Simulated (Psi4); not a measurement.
**Si2H2OF2 (SMILES F[Si]1(F)O[SiH2]1) at PBE/def2-SVP**

Aim: the vertical singlet–triplet gap of Si2H2OF2 at PBE/def2-SVP, from 2 runs. Input form: a QCSchema input.

The calculation is run with Psi4 1.11.

2 further runs of the same task are left out: 2 set aside as unsound or not needed. Runs told in other sessions of the task aren't counted.

## Step 1: The structure to begin with

Si2H2OF2 has 7 atoms, charge 0, and is taken as a singlet. As SMILES, `F[Si]1(F)O[SiH2]1`. Geometry: relaxed at PBE0-D4/def2-TZVP.

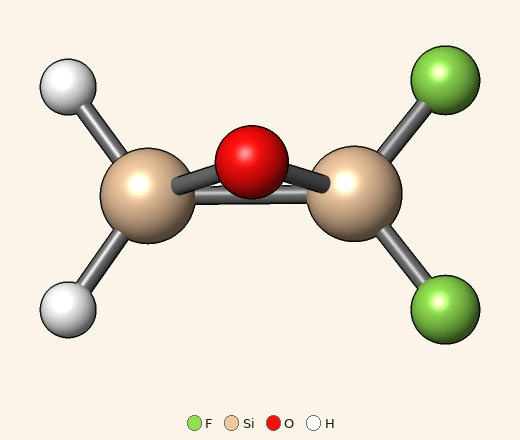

Viewed from a chosen angle; fluorine green, silicon light orange, oxygen red, hydrogen white.

## Step 2: The energy at PBE/def2-SVP

input.json reads:

```json
{
 "schema_name": "qcschema_input",
 "schema_version": 1,
 "molecule": {
  "schema_name": "qcschema_molecule",
  "schema_version": 2,
  "symbols": ["F", "Si", "F", "O", "Si", "H", "H"],
  "geometry": [0.80162182, -3.04642749, 3.20081811, 0.07162062, -1.938859, 0.52931229, -0.36698481, -4.32369337, -1.20772397, 2.08531278, 0.14720967, -0.60868078, -0.57598852, 2.00046408, -0.43992824, -0.3822916, 4.13623254, 1.36060281, -1.51707213, 2.8965722, -2.92057173],
  "molecular_charge": 0,
  "molecular_multiplicity": 1,
  "fix_symmetry": "c1",
  "fix_com": true,
  "fix_orientation": true
 },
 "driver": "energy",
 "model": {
  "method": "pbe",
  "basis": "def2-SVP"
 },
 "keywords": {
  "puream": true,
  "e_convergence": 1e-09,
  "d_convergence": 1e-08,
  "scf_type": "pk",
  "dft_radial_points": 99,
  "dft_spherical_points": 590,
  "scf_properties": ["DIPOLE", "MAYER_INDICES", "QUADRUPOLE"]
 }
}
```

Started as:

```
psi4 --qcschema input.json -n 1 --memory 2200MB
```

stdout (excerpt; [...] marks lines left out):

```text
[...]
  Running in c1 symmetry.
[...]
  Nuclear repulsion =  309.676526495094549
[...]
  Multiplicity = 1
[...]
  Nalpha       = 28
  Nbeta        = 28
[...]
    Number of basis functions: 88
[...]
   @RKS iter   1:  -853.98671251375981    4.88483e-02   9.58373e-03 ADIIS/DIIS
[...]
   @RKS iter  13:  -854.26478651823925   -2.16005e-12   2.72899e-09 DIIS
[...]
    Orbital Energies [Eh]
    ---------------------
    Doubly Occupied:
       1A    -65.499359     2A    -65.447258     3A    -24.274647
       4A    -24.274625     5A    -18.773391     6A     -5.144919
       7A     -5.101115     8A     -3.560857     9A     -3.560182
      10A     -3.558000    11A     -3.517973    12A     -3.514709
      13A     -3.513468    14A     -1.098046    15A     -1.076100
      16A     -0.914965    17A     -0.506632    18A     -0.496823
      19A     -0.445978    20A     -0.425778    21A     -0.412485
      22A     -0.383513    23A     -0.382238    24A     -0.374286
      25A     -0.362199    26A     -0.351758    27A     -0.291480
      28A     -0.233485
[...]
  @RKS Final Energy:  -854.26478651823925
   => Energetics <=
    Nuclear Repulsion Energy =            309.6765264950945493
    One-Electron Energy =               -1801.9794632617902153
    Two-Electron Energy =                 709.6994904982398111
    DFT Exchange-Correlation Energy =     -71.6613402497833647
    Empirical Dispersion Energy =           0.0000000000000000
    VV10 Nonlocal Energy =                  0.0000000000000000
    Total Energy =                       -854.2647865182392479
[...]
 Multipole Moments:
 ------------------------------------------------------------------------------------
     Multipole            Electronic (a.u.)      Nuclear  (a.u.)        Total (a.u.)
 ------------------------------------------------------------------------------------
 L = 1.  Multiply by 2.5417464519 to convert [e a0] to [Debye]
 Dipole X            :        -12.1361087           11.6337210           -0.5023877
 Dipole Y            :         57.8574642          -57.2581345            0.5993297
 Dipole Z            :        -12.8001698           12.7598088           -0.0403610
 Magnitude           :                                                    0.7830827
 L = 2.  Multiply by 1.3450342976 to convert [e a0^2] to [Debye ang]
 Quadrupole XX       :        -79.7662854           48.9478604          -30.8184250
 Quadrupole XY       :         28.8250787          -29.2933997           -0.4683210
[...]
```

The result, in JSON:

```text
{
 "driver": "energy",
 "model": {
  "method": "pbe",
  "basis": "def2-SVP"
 },
 "success": true,
 "return_result": -854.2647865182392,
 "properties": {
  "calcinfo_nbasis": 88,
  "calcinfo_nmo": 88,
  "calcinfo_nalpha": 28,
  "calcinfo_nbeta": 28,
  "calcinfo_natom": 7,
  "nuclear_repulsion_energy": 309.67652649509455,
  "return_energy": -854.2647865182392,
  "scf_one_electron_energy": -1801.9794632617902,
  "scf_two_electron_energy": 709.6994904982398,
  "scf_xc_energy": -71.66134024978336,
  "scf_dipole_moment": [-0.5023876689204521, 0.5993297259445427, -0.04036103708534],
  "scf_total_energy": -854.2647865182392,
  "scf_iterations": 13
 }
}
```

Wall time 10 s (1 thread of Intel Xeon 6975P-C (Granite Rapids), shared host); peak memory 1.1 GiB.

## Step 3: The triplet: energy and forces at UPBE/def2-SVP

job.json reads:

```json
{
 "schema_name": "qcschema_input",
 "schema_version": 1,
 "molecule": {
  "schema_name": "qcschema_molecule",
  "schema_version": 2,
  "symbols": ["F", "Si", "F", "O", "Si", "H", "H"],
  "geometry": [0.80162182, -3.04642749, 3.20081811, 0.07162062, -1.938859, 0.52931229, -0.36698481, -4.32369337, -1.20772397, 2.08531278, 0.14720967, -0.60868078, -0.57598852, 2.00046408, -0.43992824, -0.3822916, 4.13623254, 1.36060281, -1.51707213, 2.8965722, -2.92057173],
  "molecular_charge": 0,
  "molecular_multiplicity": 3,
  "fix_symmetry": "c1"
 },
 "driver": "gradient",
 "model": {
  "method": "pbe",
  "basis": "def2-SVP"
 },
 "keywords": {
  "reference": "uks",
  "puream": true,
  "e_convergence": 1e-09,
  "d_convergence": 1e-08,
  "scf_type": "pk",
  "dft_radial_points": 99,
  "dft_spherical_points": 590,
  "maxiter": 100,
  "scf_properties": ["WIBERG_LOWDIN_INDICES", "QUADRUPOLE", "DIPOLE"]
 }
}
```

Started as:

```
psi4 --qcschema job.json -n 1 --memory 2200MB
```

stdout (excerpt; [...] marks lines left out):

```text
[...]
  Running in c1 symmetry.
[...]
  Nuclear repulsion =  309.676526495094549
[...]
  Multiplicity = 3
[...]
  Nalpha       = 29
  Nbeta        = 27
[...]
    Number of basis functions: 88
[...]
   @UKS iter   1:  -853.90584584023929    1.29715e-01   8.54301e-03 ADIIS/DIIS
[...]
   @UKS iter  14:  -854.12545781500637   -2.61480e-12   3.44588e-09 DIIS
[...]
   @S^2 Observed:                2.003929522E+00
[...]
    Orbital Energies [Eh]
    ---------------------
    Alpha Occupied:
       1A    -65.510612     2A    -65.444322     3A    -24.281094
       4A    -24.281069     5A    -18.833813     6A     -5.160287
       7A     -5.100936     8A     -3.576059     9A     -3.575060
      10A     -3.574367    11A     -3.517859    12A     -3.515647
      13A     -3.512301    14A     -1.105959    15A     -1.083861
      16A     -0.968396    17A     -0.536660    18A     -0.516368
      19A     -0.457758    20A     -0.454670    21A     -0.422642
      22A     -0.407961    23A     -0.397245    24A     -0.386849
      25A     -0.385518    26A     -0.363547    27A     -0.309401
      28A     -0.288775    29A     -0.106734
    Alpha Virtual:
[...]
  @UKS Final Energy:  -854.12545781500637
   => Energetics <=
    Nuclear Repulsion Energy =            309.6765264950945493
    One-Electron Energy =               -1801.1237562255505509
    Two-Electron Energy =                 708.9787779330164312
    DFT Exchange-Correlation Energy =     -71.6570060175667578
    Empirical Dispersion Energy =           0.0000000000000000
    VV10 Nonlocal Energy =                  0.0000000000000000
    Total Energy =                       -854.1254578150063708
  UHF NO Occupations:
  HONO-2 :   27  A 1.9991043
  HONO-1 :   28  A 1.0000000
[...]
  -Total Gradient:
     Atom            X                  Y                   Z
    ------   -----------------  -----------------  -----------------
       1       -0.017666651610     0.011787297654    -0.039511732959
       2        0.000452347634     0.079214270167    -0.023025223969
       3        0.001054799193     0.032231141467     0.031130645650
       4        0.000647172128    -0.004955422892     0.001265216117
       5        0.028056189284    -0.119751693501     0.027282779285
       6       -0.008550245675    -0.001844801880    -0.007218245491
       7       -0.003960970432     0.003197250518     0.010103401835
[...]
```

The result, in JSON:

```text
{
 "driver": "gradient",
 "model": {
  "method": "pbe",
  "basis": "def2-SVP"
 },
 "success": true,
 "return_result": [-0.017666651609936926, 0.011787297654371948, -0.039511732959412516, 0.0004523476340189403, 0.07921427016744709, -0.02302522396881888, 0.0010547991932962839, 0.03223114146737044, 0.031130645650317562, 0.0006471721278029086, -0.004955422892455749, 0.00126521611706773, 0.028056189284453595, -0.11975169350084323, 0.02728277928469254, -0.00855024567465005, -0.0018448018798255528, -0.00721824549101803, -0.0039609704323742, 0.00319725051765736, 0.01010340183452424],
 "properties": {
  "calcinfo_nbasis": 88,
  "calcinfo_nmo": 88,
  "calcinfo_nalpha": 29,
  "calcinfo_nbeta": 27,
  "calcinfo_natom": 7,
  "nuclear_repulsion_energy": 309.67652649509455,
  "return_energy": -854.1254578150064,
  "return_gradient": [-0.017666651609936926, 0.011787297654371948, -0.039511732959412516, 0.0004523476340189403, 0.07921427016744709, -0.02302522396881888, 0.0010547991932962839, 0.03223114146737044, 0.031130645650317562, 0.0006471721278029086, -0.004955422892455749, 0.00126521611706773, 0.028056189284453595, -0.11975169350084323, 0.02728277928469254, -0.00855024567465005, -0.0018448018798255528, -0.00721824549101803, -0.0039609704323742, 0.00319725051765736, 0.01010340183452424],
  "scf_one_electron_energy": -1801.1237562255506,
  "scf_two_electron_energy": 708.9787779330164,
  "scf_xc_energy": -71.65700601756676,
  "scf_dipole_moment": [-0.1855984680474323, 0.2756773383549538, -0.03056450486945317],
  "scf_total_energy": -854.1254578150064,
  "scf_total_gradient": [-0.017666651609936926, 0.011787297654371948, -0.039511732959412516, 0.0004523476340189403, 0.07921427016744709, -0.02302522396881888, 0.0010547991932962839, 0.03223114146737044, 0.031130645650317562, 0.0006471721278029086, -0.004955422892455749, 0.00126521611706773, 0.028056189284453595, -0.11975169350084323, 0.02728277928469254, -0.00855024567465005, -0.0018448018798255528, -0.00721824549101803, -0.0039609704323742, 0.00319725051765736, 0.01010340183452424],
  "scf_iterations": 14
 }
}
```

Wall time 19 s (1 thread of Intel Xeon 6975P-C (Granite Rapids), shared host); peak memory 1.1 GiB.

## Step 4: Summary of results

Level: PBE/def2-SVP.

| quantity | value |
| --- | --- |
| singlet: total energy | -854.26479 Eh |
| singlet: dipole moment | 1.99 D |
| singlet: HOMO energy | -6.35 eV |
| singlet: LUMO energy | -2.11 eV |
| singlet: HOMO–LUMO gap | 4.25 eV |
| triplet: total energy | -854.12546 Eh |
| triplet: dipole moment | 0.85 D |
| triplet: HOMO energy (highest over α and β) | -2.90 eV |
| triplet: ⟨S²⟩ | 2.004 |
| triplet: largest force on an atom | 6.478 eV/Å |
| vertical energy of the triplet above the singlet | 3.791 eV |

At this shape the triplet lies 3.79 eV (87 kcal/mol) above the singlet.
